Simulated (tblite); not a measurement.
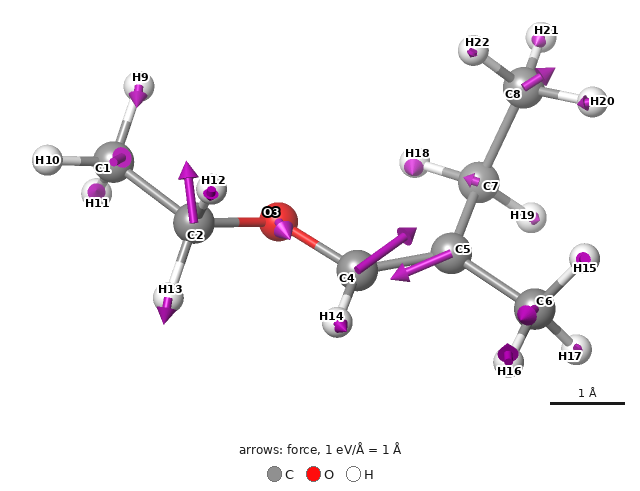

Starting geometry of C$_{7}$H$_{14}$O with the computed forces as purple arrows. The picture is a ball-and-stick view, seen at a tilt.

Theory: GFN2-xTB geometry optimisation, gas phase (tblite). 

Question: What follows when this structure is relaxed?

Answer: It isn't relaxed: the largest force vector, on C4, is 1.15 eV/Å. The final displacements have little in common with the starting forces (cosine between the two patterns 0.11). The largest move after the best rigid fit is that of O3, 0.32 Å. Largest moves by element: O 0.32 Å, H 0.28 Å, C 0.22 Å. Among the contacts that change: C4–C5 1.346 → 1.329 Å, C2–H13 1.087 → 1.100 Å, O3–C4 1.378 → 1.368 Å, C1–H11 1.096 → 1.087 Å. Bond angles that change, for instance: C2–O3–C4 112.6° → 115.7°, C5–C7–H18 111.6° → 108.7°, H15–C6–H16 106.3° → 108.6°. Over 77 geometry steps the energy falls by 7.09 kJ/mol.

Timing: the GFN2-xTB geometry optimisation behind this (22 atoms in its input) took 0.5 s of wall time on one thread of Arm Neoverse V1, with a peak memory of 0.18 GiB. The host was shared with other jobs, which can slow a run.
